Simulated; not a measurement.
CH₇BS: molecular dynamics (part 1 of 3)

The run: molecular dynamics of CH₇BS. Method and program: RHF/cc-pVDZ.

It belongs to a series of runs on one base structure; here: dynamics from the highest image of the converged band. Figures and captions count atoms from 1; the log counts them from 0 in places.

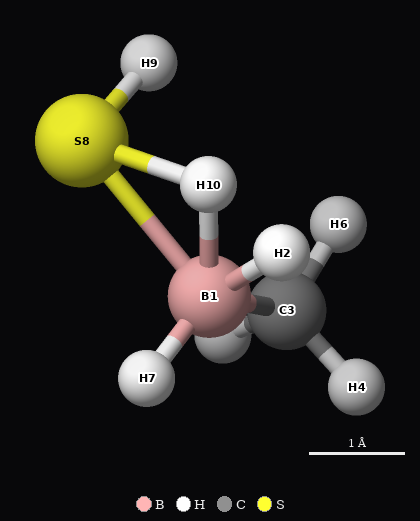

Figure 1. The input geometry (ball-and-stick view, seen at a tilt; atoms are numbered from 1 in the order of the input).

### Key numbers

- outcome: finished
- mean temperature over the second half: 1224 K
- trajectory: 200 steps, 100 fs
- ensemble: nve
- temperature in the input: 100.0 K
- time step: 0.5 fs
- potential energy (last step): −12629.8236 eV
- mean-field energy (last step): −12629.8236 eV
- largest force (length of the vector) (last step): 1.119 eV/Å
- hardware: 1 thread of Arm Neoverse V2, 24 GiB of memory available, shared host
- wall time: 3.2 min
- peak memory: 0.13 GiB

### Notes

So short a trajectory is not equilibrated.

### Input file
```yaml
crystal:
  periodic: [false, false, false]
  atoms:
    - { symbol: B, position_ang: [0.000602, 0.245858, 0.114995] }
    - { symbol: H, position_ang: [-0.01678, -0.439976, 1.229562] }
    - { symbol: C, position_ang: [1.376072, 0.056261, -0.65703] }
    - { symbol: H, position_ang: [1.455077, -0.967291, -1.037604] }
    - { symbol: H, position_ang: [1.427545, 0.73016, -1.516983] }
    - { symbol: H, position_ang: [2.255248, 0.241649, -0.033442] }
    - { symbol: H, position_ang: [-1.080447, 0.092087, -0.374423] }
    - { symbol: S, position_ang: [-0.176487, 2.153393, 1.017534] }
    - { symbol: H, position_ang: [1.118487, 2.358624, 1.297221] }
    - { symbol: H, position_ang: [-0.094518, 0.594336, 1.482469] }
basis:
  gaussian: { orbitals: cc-pVDZ }
hamiltonian:
  xc: hf
md:
  timestep: 0.5
  n_steps: 200
  ensemble: nve
  temperature: 100.0
  initial_velocities: maxwell_boltzmann
  seed: 4639
```

Launched with:
```bash
dft run input.yaml --threads 1 --pin off --max-ram 2048MiB --backend cpu --events-out ev --progress --plain --runs-dir out
```

### What the program printed
```
Engine: dft, aarch64-unknown-linux-gnu
Functional definition: HF
  exchange = exact_x
  correlation = 0
882 factors; integrals over basis functions are off by at most 4.2e-4 eV
mean field evaluation 1: about -12626.5613 eV, gradient 2.4e1 eV
mean field evaluation 2: about -12626.6574 eV, gradient 2.4e1 eV
mean field evaluation 4: about -12628.5945 eV, gradient 2.4e0 eV
mean field evaluation 8: about -12628.6214 eV, gradient 1.3e-1 eV
mean field -12628.62147974 eV, -464.0932793935 hartree, gradient 2.3e-5 eV, S^2 0.000000; 0 other end points of the search recorded, 0 dependent functions left out
the calculation of the forces begins
reference -12628.62147974 eV, -464.0932793935 hartree; 17, 17 occupied and 64, 64 virtual orbitals, 882 factors
md step     0: t =     0.00 fs  T =   100.0 K  F+E_penalty+E_count = -12628.62147974 eV  E_kin = 0.103408 eV  conserved = -12628.51807174 eV  (34 SCF iters)
these checks for a lower state are left out or cut short: starts, cluster_reference, orbital_swaps, neighbouring_geometries, increment
882 factors; integrals over basis functions are off by at most 4.2e-4 eV
mean field evaluation 16: about -12628.6197 eV, gradient 6.7e-4 eV
mean field -12628.61974857 eV, -464.0932157742 hartree, gradient 2.9e-5 eV, S^2 0.000000; 0 other end points of the search recorded, 0 dependent functions left out
the calculation of the forces begins
reference -12628.61974857 eV, -464.0932157742 hartree; 17, 17 occupied and 64, 64 virtual orbitals, 882 factors
md step     1: t =     0.50 fs  T =    98.3 K  F+E_penalty+E_count = -12628.61974857 eV  E_kin = 0.101696 eV  conserved = -12628.51805303 eV  (33 SCF iters)
[... from here on the SCF iterations and repeated set-up lines of each step are left out, up to the last step ...]
md step     2: t =     1.00 fs  T =    93.7 K  F+E_penalty+E_count = -12628.61491932 eV  E_kin = 0.096916 eV  conserved = -12628.51800358 eV  (33 SCF iters)
md step     3: t =     1.50 fs  T =    86.9 K  F+E_penalty+E_count = -12628.60777031 eV  E_kin = 0.089833 eV  conserved = -12628.51793744 eV  (33 SCF iters)
md step     4: t =     2.00 fs  T =    78.8 K  F+E_penalty+E_count = -12628.59934648 eV  E_kin = 0.081475 eV  conserved = -12628.51787108 eV  (33 SCF iters)
md step     5: t =     2.50 fs  T =    70.5 K  F+E_penalty+E_count = -12628.59070007 eV  E_kin = 0.072881 eV  conserved = -12628.51781879 eV  (33 SCF iters)
md step     6: t =     3.00 fs  T =    62.7 K  F+E_penalty+E_count = -12628.58266267 eV  E_kin = 0.064873 eV  conserved = -12628.51778970 eV  (33 SCF iters)
md step     7: t =     3.50 fs  T =    56.0 K  F+E_penalty+E_count = -12628.57570028 eV  E_kin = 0.057914 eV  conserved = -12628.51778584 eV  (33 SCF iters)
md step     8: t =     4.00 fs  T =    50.4 K  F+E_penalty+E_count = -12628.56988057 eV  E_kin = 0.052079 eV  conserved = -12628.51780205 eV  (33 SCF iters)
md step     9: t =     4.50 fs  T =    45.6 K  F+E_penalty+E_count = -12628.56495578 eV  E_kin = 0.047129 eV  conserved = -12628.51782721 eV  (33 SCF iters)
md step    10: t =     5.00 fs  T =    41.3 K  F+E_penalty+E_count = -12628.56053905 eV  E_kin = 0.042692 eV  conserved = -12628.51784734 eV  (33 SCF iters)
md step    11: t =     5.50 fs  T =    37.2 K  F+E_penalty+E_count = -12628.55632469 eV  E_kin = 0.038475 eV  conserved = -12628.51785017 eV  (33 SCF iters)
md step    12: t =     6.00 fs  T =    33.3 K  F+E_penalty+E_count = -12628.55228062 eV  E_kin = 0.034451 eV  conserved = -12628.51782965 eV  (33 SCF iters)
md step    13: t =     6.50 fs  T =    29.9 K  F+E_penalty+E_count = -12628.54873698 eV  E_kin = 0.030947 eV  conserved = -12628.51778995 eV  (33 SCF iters)
md step    14: t =     7.00 fs  T =    27.6 K  F+E_penalty+E_count = -12628.54631691 eV  E_kin = 0.028572 eV  conserved = -12628.51774520 eV  (24 SCF iters)
md step    15: t =     7.50 fs  T =    27.1 K  F+E_penalty+E_count = -12628.54571562 eV  E_kin = 0.028001 eV  conserved = -12628.51771452 eV  (24 SCF iters)
md step    16: t =     8.00 fs  T =    28.7 K  F+E_penalty+E_count = -12628.54740674 eV  E_kin = 0.029694 eV  conserved = -12628.51771306 eV  (24 SCF iters)
md step    17: t =     8.50 fs  T =    32.6 K  F+E_penalty+E_count = -12628.55140710 eV  E_kin = 0.033662 eV  conserved = -12628.51774548 eV  (32 SCF iters)
md step    18: t =     9.00 fs  T =    38.1 K  F+E_penalty+E_count = -12628.55720951 eV  E_kin = 0.039407 eV  conserved = -12628.51780244 eV  (33 SCF iters)
md step    19: t =     9.50 fs  T =    44.5 K  F+E_penalty+E_count = -12628.56392120 eV  E_kin = 0.046055 eV  conserved = -12628.51786629 eV  (32 SCF iters)
md step    20: t =    10.00 fs  T =    50.9 K  F+E_penalty+E_count = -12628.57053766 eV  E_kin = 0.052619 eV  conserved = -12628.51791851 eV  (32 SCF iters)
md step    21: t =    10.50 fs  T =    56.4 K  F+E_penalty+E_count = -12628.57623194 eV  E_kin = 0.058285 eV  conserved = -12628.51794662 eV  (35 SCF iters)
md step    22: t =    11.00 fs  T =    60.5 K  F+E_penalty+E_count = -12628.58055037 eV  E_kin = 0.062603 eV  conserved = -12628.51794778 eV  (33 SCF iters)
md step    23: t =    11.50 fs  T =    63.4 K  F+E_penalty+E_count = -12628.58346356 eV  E_kin = 0.065536 eV  conserved = -12628.51792718 eV  (32 SCF iters)
md step    24: t =    12.00 fs  T =    65.2 K  F+E_penalty+E_count = -12628.58528923 eV  E_kin = 0.067395 eV  conserved = -12628.51789471 eV  (33 SCF iters)
md step    25: t =    12.50 fs  T =    66.4 K  F+E_penalty+E_count = -12628.58653873 eV  E_kin = 0.068678 eV  conserved = -12628.51786101 eV  (33 SCF iters)
md step    26: t =    13.00 fs  T =    67.6 K  F+E_penalty+E_count = -12628.58774726 eV  E_kin = 0.069912 eV  conserved = -12628.51783481 eV  (33 SCF iters)
md step    27: t =    13.50 fs  T =    69.2 K  F+E_penalty+E_count = -12628.58933454 eV  E_kin = 0.071514 eV  conserved = -12628.51782099 eV  (33 SCF iters)
md step    28: t =    14.00 fs  T =    71.3 K  F+E_penalty+E_count = -12628.59152703 eV  E_kin = 0.073707 eV  conserved = -12628.51781971 eV  (33 SCF iters)
md step    29: t =    14.50 fs  T =    74.0 K  F+E_penalty+E_count = -12628.59435636 eV  E_kin = 0.076530 eV  conserved = -12628.51782630 eV  (32 SCF iters)
md step    30: t =    15.00 fs  T =    77.3 K  F+E_penalty+E_count = -12628.59773525 eV  E_kin = 0.079903 eV  conserved = -12628.51783224 eV  (33 SCF iters)
md step    31: t =    15.50 fs  T =    81.0 K  F+E_penalty+E_count = -12628.60159431 eV  E_kin = 0.083767 eV  conserved = -12628.51782716 eV  (33 SCF iters)
md step    32: t =    16.00 fs  T =    85.3 K  F+E_penalty+E_count = -12628.60604331 eV  E_kin = 0.088240 eV  conserved = -12628.51780312 eV  (33 SCF iters)
md step    33: t =    16.50 fs  T =    90.6 K  F+E_penalty+E_count = -12628.61149610 eV  E_kin = 0.093738 eV  conserved = -12628.51775824 eV  (32 SCF iters)
md step    34: t =    17.00 fs  T =    97.7 K  F+E_penalty+E_count = -12628.61869690 eV  E_kin = 0.100997 eV  conserved = -12628.51769985 eV  (33 SCF iters)
md step    35: t =    17.50 fs  T =   107.3 K  F+E_penalty+E_count = -12628.62860584 eV  E_kin = 0.110962 eV  conserved = -12628.51764371 eV  (33 SCF iters)
md step    36: t =    18.00 fs  T =   120.4 K  F+E_penalty+E_count = -12628.64215945 eV  E_kin = 0.124550 eV  conserved = -12628.51760914 eV  (32 SCF iters)
md step    37: t =    18.50 fs  T =   137.7 K  F+E_penalty+E_count = -12628.65998368 eV  E_kin = 0.142372 eV  conserved = -12628.51761125 eV  (32 SCF iters)
md step    38: t =    19.00 fs  T =   159.1 K  F+E_penalty+E_count = -12628.68217133 eV  E_kin = 0.164515 eV  conserved = -12628.51765600 eV  (32 SCF iters)
md step    39: t =    19.50 fs  T =   184.2 K  F+E_penalty+E_count = -12628.70820324 eV  E_kin = 0.190464 eV  conserved = -12628.51773948 eV  (31 SCF iters)
md step    40: t =    20.00 fs  T =   211.9 K  F+E_penalty+E_count = -12628.73702340 eV  E_kin = 0.219173 eV  conserved = -12628.51785026 eV  (31 SCF iters)
md step    41: t =    20.50 fs  T =   241.0 K  F+E_penalty+E_count = -12628.76722436 eV  E_kin = 0.249251 eV  conserved = -12628.51797345 eV  (31 SCF iters)
md step    42: t =    21.00 fs  T =   270.0 K  F+E_penalty+E_count = -12628.79729264 eV  E_kin = 0.279204 eV  conserved = -12628.51808903 eV  (31 SCF iters)
md step    43: t =    21.50 fs  T =   297.6 K  F+E_penalty+E_count = -12628.82591865 eV  E_kin = 0.307749 eV  conserved = -12628.51816941 eV  (32 SCF iters)
md step    44: t =    22.00 fs  T =   323.2 K  F+E_penalty+E_count = -12628.85239736 eV  E_kin = 0.334216 eV  conserved = -12628.51818114 eV  (31 SCF iters)
md step    45: t =    22.50 fs  T =   347.2 K  F+E_penalty+E_count = -12628.87708566 eV  E_kin = 0.358988 eV  conserved = -12628.51809766 eV  (31 SCF iters)
md step    46: t =    23.00 fs  T =   371.2 K  F+E_penalty+E_count = -12628.90172612 eV  E_kin = 0.383803 eV  conserved = -12628.51792270 eV  (31 SCF iters)
md step    47: t =    23.50 fs  T =   398.0 K  F+E_penalty+E_count = -12628.92930704 eV  E_kin = 0.411596 eV  conserved = -12628.51771073 eV  (31 SCF iters)
md step    48: t =    24.00 fs  T =   430.9 K  F+E_penalty+E_count = -12628.96319670 eV  E_kin = 0.445636 eV  conserved = -12628.51756055 eV  (31 SCF iters)
md step    49: t =    24.50 fs  T =   472.0 K  F+E_penalty+E_count = -12629.00568007 eV  E_kin = 0.488110 eV  conserved = -12628.51757049 eV  (31 SCF iters)
md step    50: t =    25.00 fs  T =   521.0 K  F+E_penalty+E_count = -12629.05655673 eV  E_kin = 0.538779 eV  conserved = -12628.51777822 eV  (31 SCF iters)
md step    51: t =    25.50 fs  T =   574.9 K  F+E_penalty+E_count = -12629.11265822 eV  E_kin = 0.594529 eV  conserved = -12628.51812958 eV  (31 SCF iters)
md step    52: t =    26.00 fs  T =   628.8 K  F+E_penalty+E_count = -12629.16870627 eV  E_kin = 0.650201 eV  conserved = -12628.51850495 eV  (31 SCF iters)
md step    53: t =    26.50 fs  T =   677.3 K  F+E_penalty+E_count = -12629.21911870 eV  E_kin = 0.700336 eV  conserved = -12628.51878267 eV  (31 SCF iters)
md step    54: t =    27.00 fs  T =   716.5 K  F+E_penalty+E_count = -12629.25984153 eV  E_kin = 0.740948 eV  conserved = -12628.51889348 eV  (31 SCF iters)
md step    55: t =    27.50 fs  T =   745.2 K  F+E_penalty+E_count = -12629.28940636 eV  E_kin = 0.770570 eV  conserved = -12628.51883639 eV  (31 SCF iters)
md step    56: t =    28.00 fs  T =   764.3 K  F+E_penalty+E_count = -12629.30896082 eV  E_kin = 0.790300 eV  conserved = -12628.51866043 eV  (31 SCF iters)
md step    57: t =    28.50 fs  T =   776.6 K  F+E_penalty+E_count = -12629.32152761 eV  E_kin = 0.803095 eV  conserved = -12628.51843282 eV  (31 SCF iters)
md step    58: t =    29.00 fs  T =   786.0 K  F+E_penalty+E_count = -12629.33096137 eV  E_kin = 0.812749 eV  conserved = -12628.51821268 eV  (31 SCF iters)
md step    59: t =    29.50 fs  T =   795.8 K  F+E_penalty+E_count = -12629.34101004 eV  E_kin = 0.822972 eV  conserved = -12628.51803771 eV  (32 SCF iters)
md step    60: t =    30.00 fs  T =   809.2 K  F+E_penalty+E_count = -12629.35469591 eV  E_kin = 0.836773 eV  conserved = -12628.51792318 eV  (31 SCF iters)
md step    61: t =    30.50 fs  T =   828.0 K  F+E_penalty+E_count = -12629.37403663 eV  E_kin = 0.856167 eV  conserved = -12628.51786975 eV  (31 SCF iters)
md step    62: t =    31.00 fs  T =   853.1 K  F+E_penalty+E_count = -12629.39999916 eV  E_kin = 0.882127 eV  conserved = -12628.51787264 eV  (31 SCF iters)
md step    63: t =    31.50 fs  T =   884.5 K  F+E_penalty+E_count = -12629.43255414 eV  E_kin = 0.914628 eV  conserved = -12628.51792645 eV  (31 SCF iters)
md step    64: t =    32.00 fs  T =   921.3 K  F+E_penalty+E_count = -12629.47075239 eV  E_kin = 0.952728 eV  conserved = -12628.51802486 eV  (34 SCF iters)
md step    65: t =    32.50 fs  T =   961.9 K  F+E_penalty+E_count = -12629.51282642 eV  E_kin = 0.994670 eV  conserved = -12628.51815609 eV  (31 SCF iters)
md step    66: t =    33.00 fs  T =  1003.9 K  F+E_penalty+E_count = -12629.55638257 eV  E_kin = 1.038085 eV  conserved = -12628.51829780 eV  (31 SCF iters)
md step    67: t =    33.50 fs  T =  1044.7 K  F+E_penalty+E_count = -12629.59875601 eV  E_kin = 1.080340 eV  conserved = -12628.51841606 eV  (31 SCF iters)
md step    68: t =    34.00 fs  T =  1082.2 K  F+E_penalty+E_count = -12629.63754088 eV  E_kin = 1.119069 eV  conserved = -12628.51847221 eV  (31 SCF iters)
md step    69: t =    34.50 fs  T =  1114.8 K  F+E_penalty+E_count = -12629.67119162 eV  E_kin = 1.152753 eV  conserved = -12628.51843835 eV  (31 SCF iters)
md step    70: t =    35.00 fs  T =  1142.2 K  F+E_penalty+E_count = -12629.69946685 eV  E_kin = 1.181150 eV  conserved = -12628.51831705 eV  (31 SCF iters)
md step    71: t =    35.50 fs  T =  1165.6 K  F+E_penalty+E_count = -12629.72343616 eV  E_kin = 1.205284 eV  conserved = -12628.51815213 eV  (31 SCF iters)
md step    72: t =    36.00 fs  T =  1186.4 K  F+E_penalty+E_count = -12629.74489858 eV  E_kin = 1.226881 eV  conserved = -12628.51801788 eV  (31 SCF iters)
md step    73: t =    36.50 fs  T =  1206.3 K  F+E_penalty+E_count = -12629.76537346 eV  E_kin = 1.247390 eV  conserved = -12628.51798367 eV  (30 SCF iters)
md step    74: t =    37.00 fs  T =  1225.3 K  F+E_penalty+E_count = -12629.78515517 eV  E_kin = 1.267081 eV  conserved = -12628.51807460 eV  (31 SCF iters)
md step    75: t =    37.50 fs  T =  1242.4 K  F+E_penalty+E_count = -12629.80297633 eV  E_kin = 1.284720 eV  conserved = -12628.51825608 eV  (31 SCF iters)
md step    76: t =    38.00 fs  T =  1255.3 K  F+E_penalty+E_count = -12629.81648587 eV  E_kin = 1.298030 eV  conserved = -12628.51845575 eV  (31 SCF iters)
md step    77: t =    38.50 fs  T =  1261.6 K  F+E_penalty+E_count = -12629.82324112 eV  E_kin = 1.304637 eV  conserved = -12628.51860435 eV  (31 SCF iters)
md step    78: t =    39.00 fs  T =  1260.0 K  F+E_penalty+E_count = -12629.82164933 eV  E_kin = 1.302983 eV  conserved = -12628.51866612 eV  (31 SCF iters)
md step    79: t =    39.50 fs  T =  1250.2 K  F+E_penalty+E_count = -12629.81143929 eV  E_kin = 1.292798 eV  conserved = -12628.51864179 eV  (31 SCF iters)
md step    80: t =    40.00 fs  T =  1233.0 K  F+E_penalty+E_count = -12629.79361221 eV  E_kin = 1.275059 eV  conserved = -12628.51855357 eV  (32 SCF iters)
md step    81: t =    40.50 fs  T =  1210.4 K  F+E_penalty+E_count = -12629.77009047 eV  E_kin = 1.251664 eV  conserved = -12628.51842661 eV  (32 SCF iters)
md step    82: t =    41.00 fs  T =  1184.7 K  F+E_penalty+E_count = -12629.74332428 eV  E_kin = 1.225045 eV  conserved = -12628.51827934 eV  (32 SCF iters)
md step    83: t =    41.50 fs  T =  1158.4 K  F+E_penalty+E_count = -12629.71598919 eV  E_kin = 1.197864 eV  conserved = -12628.51812533 eV  (31 SCF iters)
md step    84: t =    42.00 fs  T =  1134.1 K  F+E_penalty+E_count = -12629.69075961 eV  E_kin = 1.172781 eV  conserved = -12628.51797847 eV  (32 SCF iters)
md step    85: t =    42.50 fs  T =  1114.3 K  F+E_penalty+E_count = -12629.67008352 eV  E_kin = 1.152228 eV  conserved = -12628.51785569 eV  (31 SCF iters)
md step    86: t =    43.00 fs  T =  1100.6 K  F+E_penalty+E_count = -12629.65590881 eV  E_kin = 1.138132 eV  conserved = -12628.51777682 eV  (34 SCF iters)
md step    87: t =    43.50 fs  T =  1094.3 K  F+E_penalty+E_count = -12629.64937157 eV  E_kin = 1.131612 eV  conserved = -12628.51776005 eV  (31 SCF iters)
```
